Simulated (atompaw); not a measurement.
**Silver: generating and testing a PAW (atompaw) potential**

Do these settings give a usable potential? It is generated, then checked for scattering, ghosts and hardness.

The numbers are computed with atompaw 4.2.0.5 (PBE, scalar-relativistic, spin-unpolarised reference atom).

### 1 Starting point

Typed settings, in words:

```
element                 : silver (Ag, Z = 47)
type                    : PAW
frozen core             : [Kr]
valence charge          : 11
reference configuration : 4d10 5s0.75 5p0.25
partial waves           : 5s (bound): rc 2.00 bohr; 5s channel at 2.7 Ry: rc 3.00 bohr; 5p (bound): rc 3.00 bohr; 5p channel at 3.85 Ry: rc 3.00 bohr; 4d (bound): rc 3.00 bohr; 4d channel at 2.95 Ry: rc 3.00 bohr
local potential         : bessel scheme, radius 2.00 bohr
core correction         : smooth core density matched at 2.35 bohr
augmentation charge     : besselshape compensation charge, radius 2.65 bohr; PAW radius 3.00 bohr; waves and projectors: custom rrkj vanderbiltortho
```

### 2 Generating the potential

Ag.input

```
Ag 47
GGA-PBE scalarrelativistic loggrid 1500 logderivrange -3 5 201
5 5 4 0 0 0
5 0 0.75
5 1 0.25
0 0 0
c
c
c
c
v
c
c
c
v
c
v
2
3.00 2.65 2.00 2.35
y
2.7
n
y
3.85
n
y
2.95
n
custom rrkj vanderbiltortho besselshape
bessel
2.00
3.00
3.00
3.00
3.00
3.00
PWSCFOUT
UPFDX 0.0125d0 UPFXMIN -7.d0 UPFZMESH 47.d0
END
```

Launch:

```sh
$ atompaw < Ag.input > Ag.log
```

The output, the file Ag (summary file):

```text
 Completed calculations for Ag (AE)

 Exchange-correlation type: GGA, Perdew-Burke-Ernzerhof

 Radial integration grid is logarithmic 
 r0 =   1.8425370E-04 h =   8.6599239E-03   n =      1500 rmax =   8.0000000E+01

 Scalar relativistic calculation

 AEatom converged in  33 iterations
   nz     =  47.00
   delta  =       4.858662486983E-16

 All Electron Orbital energies:         
  n  l      occupancy      energy
  1  0      2.0000000E+00 -1.8617947E+03
  2  0      2.0000000E+00 -2.7415518E+02
  3  0      2.0000000E+00 -5.0292675E+01
  4  0      2.0000000E+00 -7.0277968E+00
  5  0      7.5000000E-01 -3.5261995E-01
  2  1      6.0000000E+00 -2.4590864E+02
  3  1      6.0000000E+00 -4.1015356E+01
  4  1      6.0000000E+00 -4.3465833E+00
  5  1      2.5000000E-01 -7.6372669E-02
  3  2      1.0000000E+01 -2.6387859E+01
  4  2      1.0000000E+01 -5.8828754E-01

 Total energy
   Total                    :   -10632.00171632450474

 ---
 Completed calculations for Ag (SC)

 Exchange-correlation type: GGA, Perdew-Burke-Ernzerhof

 Radial integration grid is logarithmic 
 r0 =   1.8425370E-04 h =   8.6599239E-03   n =      1500 rmax =   8.0000000E+01

 Scalar relativistic calculation

 SCatom converged in   4 iterations
   nz     =  47.00
   delta  =       4.208636204692E-17

 Valence Electron Orbital energies:         
  n  l      occupancy      energy
   5  0      7.5000000E-01 -3.5261995E-01
   5  1      2.5000000E-01 -7.6372669E-02
   4  2      1.0000000E+01 -5.8828754E-01

 Total energy
   Total                    :   -10632.00171632617821
   Valence                  :     -355.08504427640275

 PAW parameters: 
       lmax =            2
         rc =    3.0037348071177075     
        irc =         1121
   rc_shape =    2.6607541808127841     
    rc_vloc =    2.0167149645268041     
    rc_core =    2.3569343000668694     
   Vloc: truncated form - Vps(r)=A.sin(qr)/r for r<rc
   Projector type: RRKJ pseudization + Vanderbilt ortho.
   Bessel compensation charge shape zeroed at   2.6608E+00

 Number of basis functions     6
 No.   n  nodes  l      Energy         Cp coeff         Occ
  1    5    4    0   -0.3526199E+00  0.1609846E+02  0.7500000E+00
  2  999    5    0    0.2700000E+01  0.1498909E+01  0.0000000E+00
  3    5    3    1   -0.7637267E-01  0.2392771E+02  0.2500000E+00
  4  999    4    1    0.3850000E+01  0.9139215E+00  0.0000000E+00
  5    4    1    2   -0.5882875E+00  0.5008738E+02  0.1000000E+02
  6  999    2    2    0.2950000E+01 -0.2132769E+01  0.0000000E+00

 Eigenvalues of overlap operator (in the basis of projectors):
    1        1.33531352E-01
    2        1.05633637E+00
    3        1.56346820E+00
    4        4.18909787E+00
    5        1.95621510E+01
    6        2.06908621E+04

 Orbital leakage outside PAW augmentation regions
   orb  is_core?  %out_of_sphere
   1 0    T           0.00
   2 0    T           0.00
   3 0    T           0.00
   4 0    T           0.00
   5 0    F          47.18
   2 1    T           0.00
   3 1    T           0.00
   4 1    T           0.03
   5 1    F          83.96
   3 2    T           0.00
   4 2    F           3.23

 Summary of PAW energies
   Total valence energy     :   -355.08505243791518
   Smooth energy            :      7.01725905565137
   One center               :   -362.10231149356656
   Smooth kinetic           :      6.49853947483591
   Vloc energy              :     -0.12972350679567
   Smooth exch-corr         :     -2.15158456690842
   One-center xc            :   -295.97870741787773
```

Run time: 5.4 s. Hardware: 1 thread, shared host.

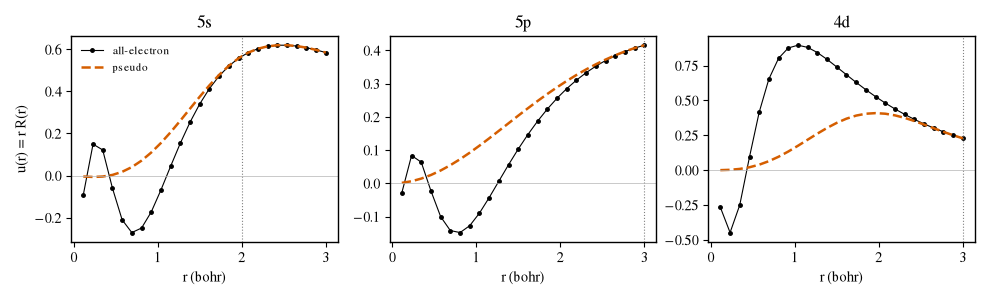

All-electron and pseudo partial waves (5s, 5p, 4d), with the matching radii dotted. The curves join 26 sampled radii, too few to resolve the innermost nodes.

### 3 Logarithmic derivatives

Taken from the files of the generation run. The phase is arctan(r·u′/u) with u = r·R, unwrapped, with energies in Ry. A pole is an energy at which the radial function vanishes at the test radius. The pseudo phase is shifted by a multiple of π to meet the all-electron one at the reference energy. Levels narrower than the energy grid can be missing from the poles. The last column is the largest difference on the grid between −1 and +1 Ry.

| channel | radius (bohr) | reference (Ry) | poles AE | poles PS | window around the reference with phases within 0.05 rad (Ry) | largest difference near zero (rad) |
| --- | --- | --- | --- | --- | --- | --- |
| s | 3.00 | -0.35 | 0.80 | 0.79, 4.50 | below 3.3 | 0.002 |
| p | 3.00 | -0.08 | 1.78 | 1.76 | below 4.6 | 0.002 |
| d | 3.00 | -0.59 | -0.49, 3.64 | -0.48, 3.68 | below 0.6 | 0.080 |

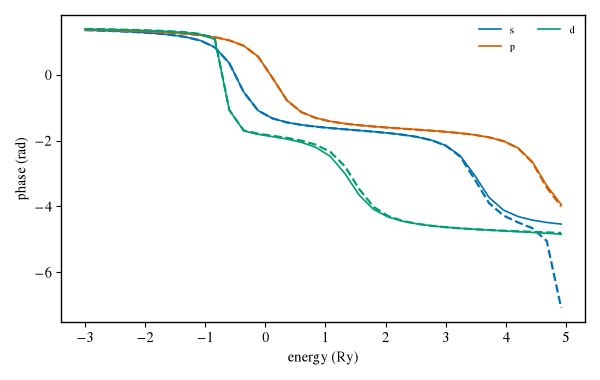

Phases by channel: all-electron solid, pseudo dashed.

### 4 Cutoff and ghost test in a Bessel basis

A separate test, outside the generator: the pseudo-atom's Hamiltonian at the reference potential is diagonalised in spherical Bessel functions j_l(qr) that vanish at 20 bohr, with q² up to the cutoff.

All-electron valence levels (Ry): 5s -0.3526, 5p -0.0764, 4d -0.5883. The lowest levels of each channel (Ry) by cutoff; the last column sums, over occupied levels, occupation times the distance from the level at 400 Ry. A positive value at high cutoff is not a bound level.

```csv
cutoff (Ry),s #1,p #1,d #1,f #1,Σ f·Δε (mRy)
8,-0.3505,-0.0763,-0.5729,0.0891,155.1
10,-0.3522,-0.0763,-0.5870,0.0891,13.5
12,-0.3524,-0.0763,-0.5881,0.0891,2.3
15,-0.3524,-0.0763,-0.5881,0.0891,2.0
18,-0.3525,-0.0763,-0.5883,0.0891,0.5
21,-0.3526,-0.0763,-0.5883,0.0891,0.2
25,-0.3526,-0.0763,-0.5883,0.0891,0.2
400,-0.3527,-0.0763,-0.5883,0.0891,0.0
```

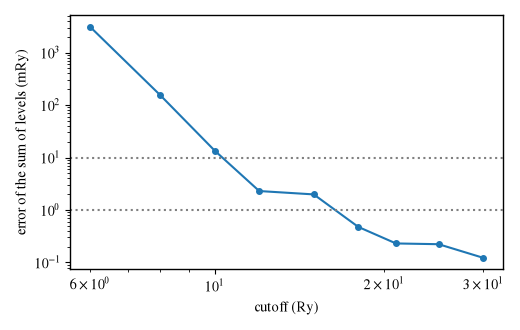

Occupation-weighted error of the valence levels against the cutoff; the dotted lines mark 10 and 1 mRy.

The sum stays within 10 mRy from 12 Ry and within 1 mRy from 18 Ry. The sum leaves out empty levels, which can need more. Ghost test: no level below the all-electron spectrum of its channel (s, p, d, f tested).

### 5 What came out

| quantity | value |
| --- | --- |
| cutoffs for 10 and 1 mRy, occupied levels | 12 Ry and 18 Ry |
| bound ghosts | none found |
| largest phase difference near zero energy, channels read | 0.080 rad |
| lowest eigenvalue of the overlap (Bessel basis) | 0.824 (d) |
| share of valence orbitals outside the PAW sphere | 5s 47 %, 5p 84 %, 4d 3 % |
| UPF file | written |

The potential is soft on the atom at that tolerance: the looser tolerance needs 12 Ry. No bound ghost shows below the valence levels. Near zero energy the largest phase difference among the channels read is 0.08 rad, in the d channel.
